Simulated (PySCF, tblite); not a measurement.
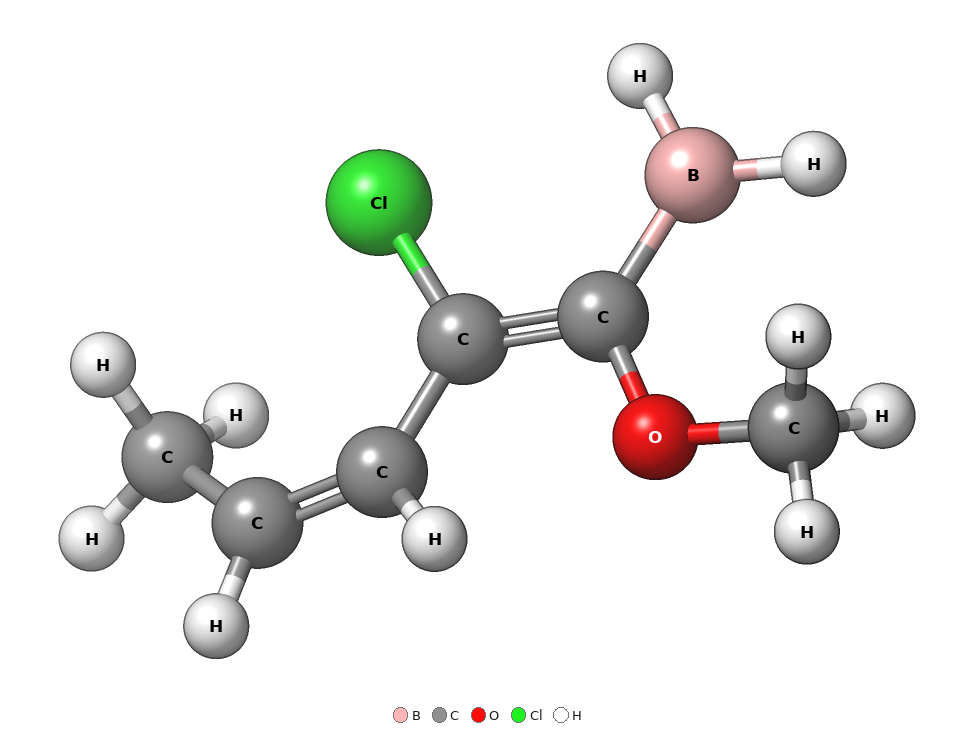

Multiple sticks mark multiple bonds (one Kekulé form).

Computed geometry: GFN2-xTB optimisation. A GFN2-xTB frequency run at this geometry shows a minimum.

**Give the formula.**

C₆H₁₀BClO, 19 atoms: 6 carbon, 10 hydrogen, 1 boron, 1 chlorine and 1 oxygen.

**Name functional groups in it.**

Among them: ether, alkene, C–Cl bond, B–H bond.

**What is the point group of this geometry?**

C1.

**Give a SMILES string for it.**

B/C(OC)=C(Cl)/C=C\C

**Count the bonded pairs by element.**

8 C–H, 4 C–C, 2 C–O, 2 B–H, 1 C–B, 1 C–Cl.

The parts below concern this one geometry. Atoms keep their numbers from picture to picture.

### Shape

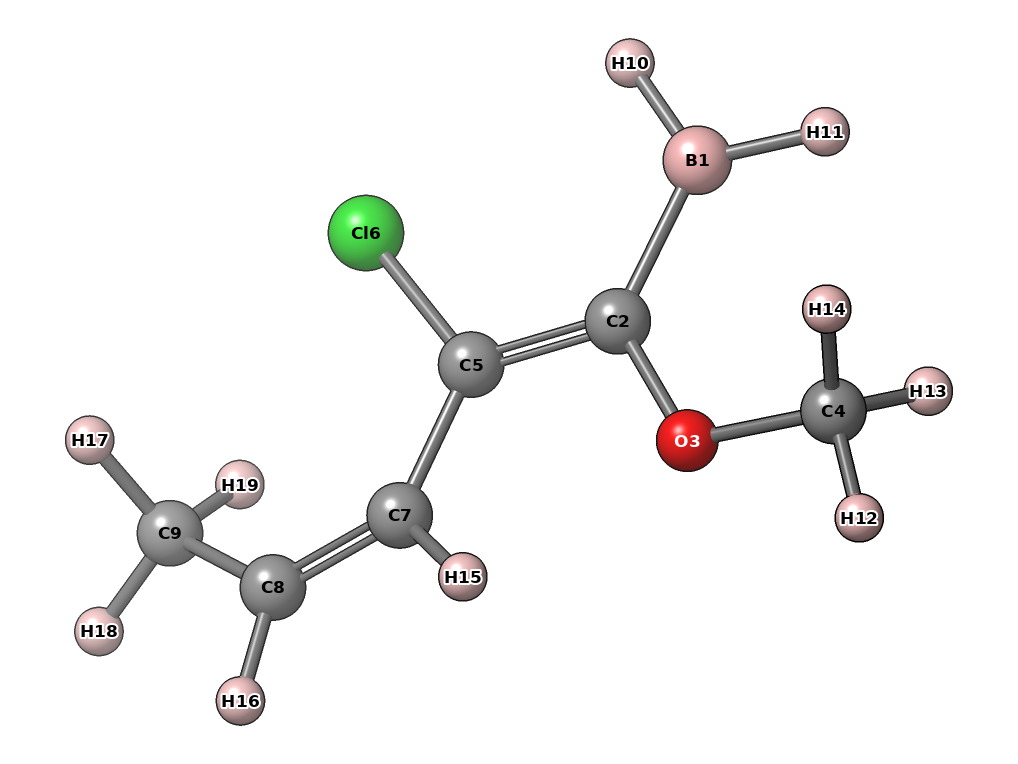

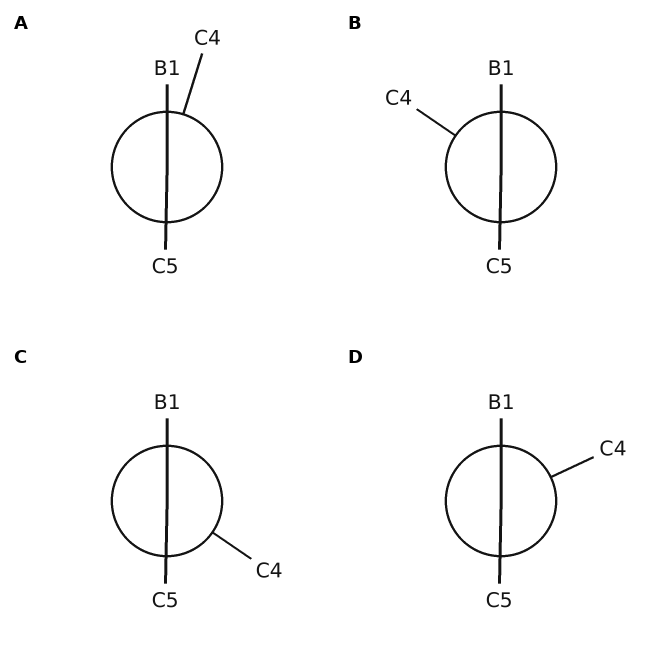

Distant atoms are faded towards the background colour. Bonds that would overlap in a projection are set slightly apart. A GFN2-xTB frequency run at this geometry shows a minimum.

**Which Newman projection shows the view along C2–O3, with C2 in front?**

A. The torsion angle C5–C2–O3–C4 is −176°, antiperiplanar (anti).

### Bond orders

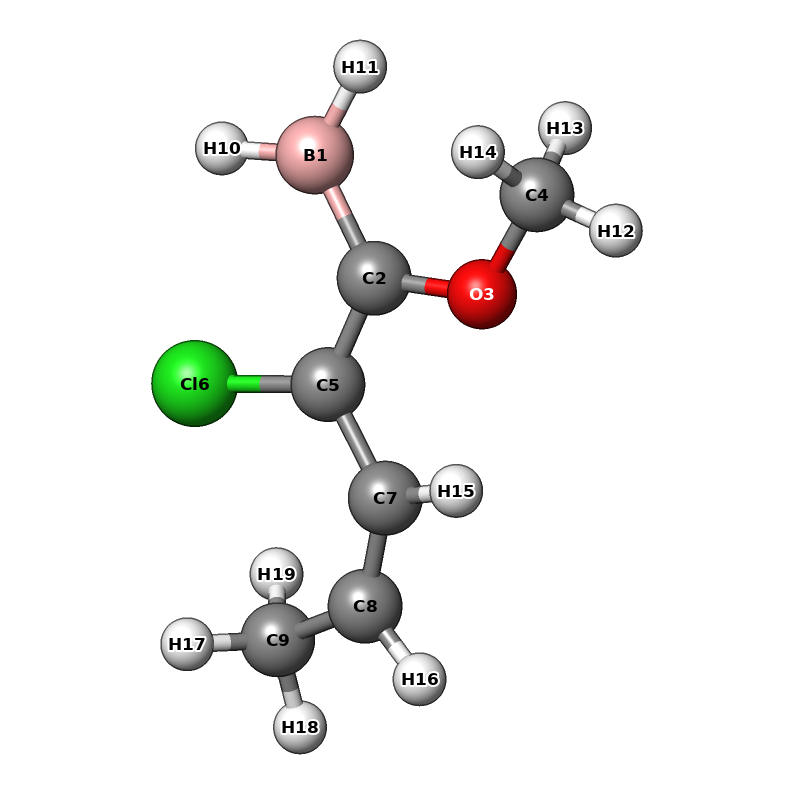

Every bond is drawn as one stick. A GFN2-xTB frequency run at this geometry shows a minimum. Computed with PBE0/pcSseg-1 (PySCF 2.14.0).

List the Mayer bond orders of B1–C2, C2–O3, C2–C5, O3–C4, C5–Cl6, C5–C7, C7–C8, C8–C9 (bonds between heavy atoms, one of each equivalent set).

```tsv
bond	Mayer order	length (Å)
B1–C2	1.08	1.537
C2–O3	0.97	1.383
C2–C5	1.50	1.378
O3–C4	0.90	1.405
C5–Cl6	1.13	1.717
C5–C7	1.12	1.438
C7–C8	1.83	1.340
C8–C9	1.06	1.490
```

### Dipole moment

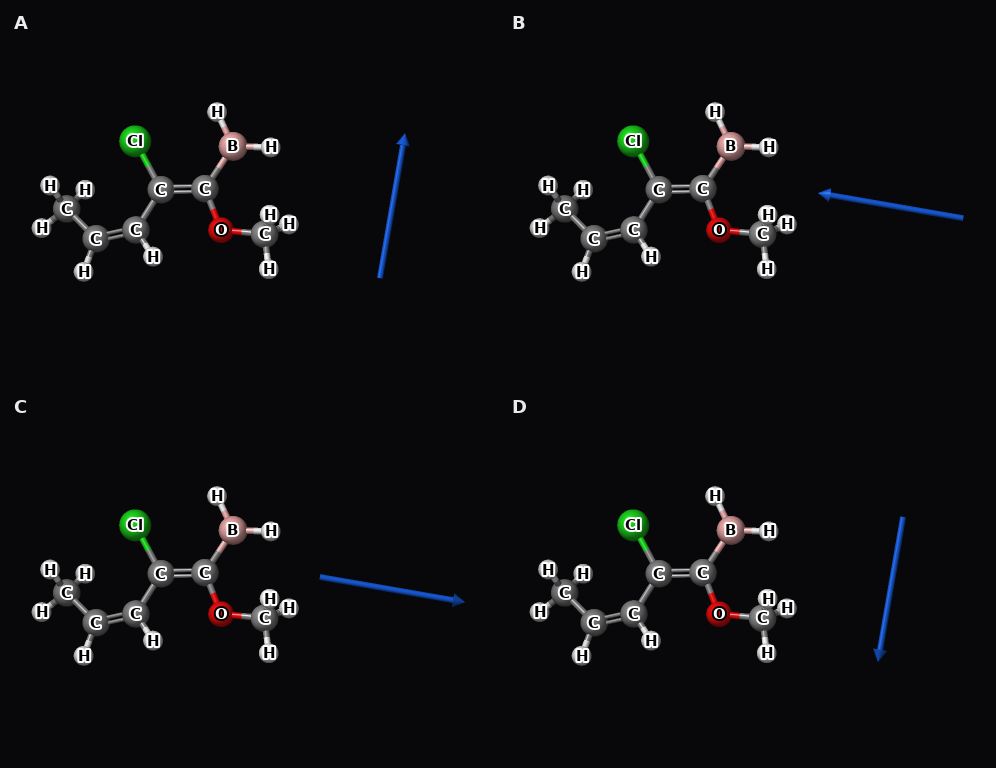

The same molecule four times, each with an arrow. A GFN2-xTB frequency run at this geometry shows a minimum. Method: PBE0/pcSseg-1, gas phase (PySCF 2.14.0).

**Which arrow points along the dipole moment, from the negative to the positive end?**

D. The dipole moment is 1.62 D.

### NMR shielding

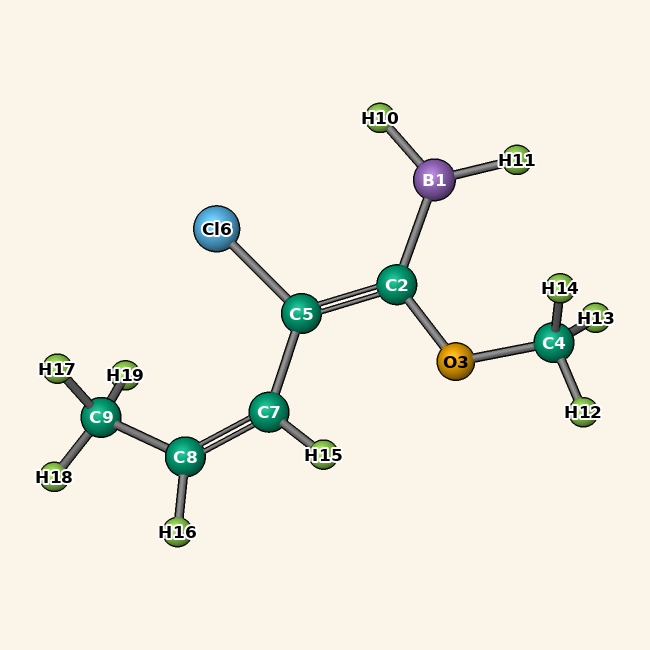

The questions are on isotropic NMR shieldings of the C atoms. A GFN2-xTB frequency run at this geometry shows a minimum. Level of theory: GIAO PBE0/pcSseg-1 NMR shielding, non-relativistic, gas phase (PySCF 2.14.0).

Give the isotropic NMR shieldings of the C atoms atom by atom.

```tsv
atom	σ (ppm)
C2	12.0
C4	126.2
C5	30.2
C7	57.1
C8	37.6
C9	166.2
```

The geometry is semi-empirical. Around B such bond lengths and angles can be off by a tenth of an ångström or more and by several degrees, and values that hang on the shape move with them.

Wall time with 19 atoms in the input: PBE0/pcSseg-1 NMR shielding in PySCF, 77 s, on one thread of Arm Neoverse N1. Time covers all that its run computed. The hosts were shared with other jobs, which can slow a run.
